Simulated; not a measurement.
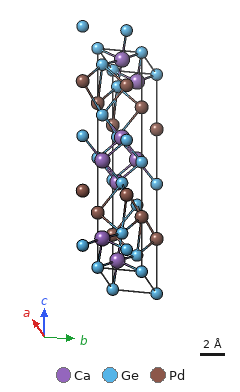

Solid Ca₂Ge₃Pd (built on the MAX phase (312) type) (coarse preliminary run), before the relaxation. A ball-and-stick model of the cell of the calculation, repeated 2 × 1 × 1 with one cell outlined, seen from a free direction.

Case: MAX phase (312) type (P6_3/mmc, No. 194).

Level of theory: DFT PBE, scalar-relativistic, plane waves, PAW.

Input
```yaml
crystal:
  lattice:
    - [3.7339767836, 0.0, 0.0]
    - [-1.8669883918, 3.2337187517, 0.0]
    - [0.0, 0.0, 21.5281397619]
  atoms:
    - { symbol: Ca, position: [0.3333333333, 0.6666666667, 0.928] }
    - { symbol: Ca, position: [0.6666666667, 0.3333333333, 0.428] }
    - { symbol: Ca, position: [0.6666666667, 0.3333333333, 0.072] }
    - { symbol: Ca, position: [0.3333333333, 0.6666666667, 0.572] }
    - { symbol: Ge, position: [0.0, 0.0, 0.5] }
    - { symbol: Ge, position: [0.0, 0.0, 0.0] }
    - { symbol: Ge, position: [0.3333333333, 0.6666666667, 0.365] }
    - { symbol: Ge, position: [0.6666666667, 0.3333333333, 0.865] }
    - { symbol: Ge, position: [0.6666666667, 0.3333333333, 0.635] }
    - { symbol: Ge, position: [0.3333333333, 0.6666666667, 0.135] }
    - { symbol: Pd, position: [0.0, 0.0, 0.25] }
    - { symbol: Pd, position: [0.0, 0.0, 0.75] }
basis:
  ecutwfc: 420
kpoints:
  mp_grid: { grid: [6, 6, 1] }
hamiltonian:
  xc: pbe
scf:
  occupations: { method: gaussian, width: 0.1 }
  lower_state_search: "off"
output:
  forces: true
  stress: true
  eigenvalues: true
relax:
  adjacent_minimum: "off"
  f_tol: 0.04
  max_steps: 70
  cell: { stress_tol: 0.4 }
```

Run as
```bash
dft run input.yaml --threads 1 --pin off --max-ram 2560MiB --backend cpu --events-out ev --progress --plain --runs-dir out
```

> What does the optimiser find from here?

After 9 accepted moves (11 points after the start) the energy has fallen by 15.338 eV per cell of the calculation. The largest force component goes from 4.7 to 0.0075 eV/Å. The pressure goes from 13.63 to 0.05 GPa. The line search rejected the trial step at point 9 of the run, counted from 0. At 1 point the geometry stayed and the basis and grid were re-selected for the new cell (energy shift of 4.9 meV per cell of the calculation at most each time). The largest moves relative to the cell, 1.25 Å, are those of Ge7, Ge8, Ge9 and Ge10. Ge8 goes along −c. Largest moves by element: Ge 1.25 Å, Ca 0.52 Å. Pd stays in place. Cell: a = b 3.734 → 3.903 Å (+4.5 %), c 21.528 → 21.755 Å (+1.1 %). Volume +10.4 %. Among the contacts that change: Ge7–Ge10 4.951 → 2.507 Å, Ge10–Pd11 3.283 → 2.579 Å, Ca1–Ge8 2.547 → 3.079 Å, Ca1–Ge6 2.655 → 3.071 Å. Among the angles between lasting bonds that change: Ge8–Ca1–Ge8 94.3° → 78.7°, Ca2–Ge7–Ca2 94.3° → 78.7°, Ge6–Ca1–Ge8 88.1° → 101.2°. The space group stays P6_3/mmc (No. 194).

The structure at the end:

```
CELL_PARAMETERS angstrom
3.90344 0.00000 0.00000
-1.95172 3.38048 0.00000
0.00000 0.00000 21.75487
ATOMIC_POSITIONS crystal
Ca 0.33333 0.66667 0.90409
Ca 0.66667 0.33333 0.40409
Ca 0.66667 0.33333 0.09591
Ca 0.33333 0.66667 0.59591
Ge 0.00000 0.00000 0.50000
Ge 0.00000 0.00000 0.00000
Ge 0.33333 0.66667 0.30763
Ge 0.66667 0.33333 0.80763
Ge 0.66667 0.33333 0.69237
Ge 0.33333 0.66667 0.19237
Pd 0.00000 0.00000 0.25000
Pd 0.00000 0.00000 0.75000
```

After the run, drawn alike:

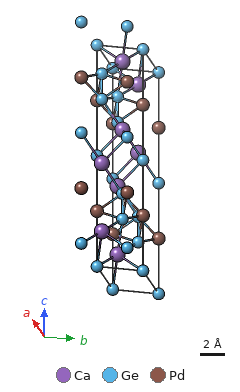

The PBE cell relaxation behind this (12 atoms in its input) took 3.1 min on one thread of Arm Neoverse V1, with a peak memory of 0.6 GiB. The host was shared with other jobs. The program was a development build.
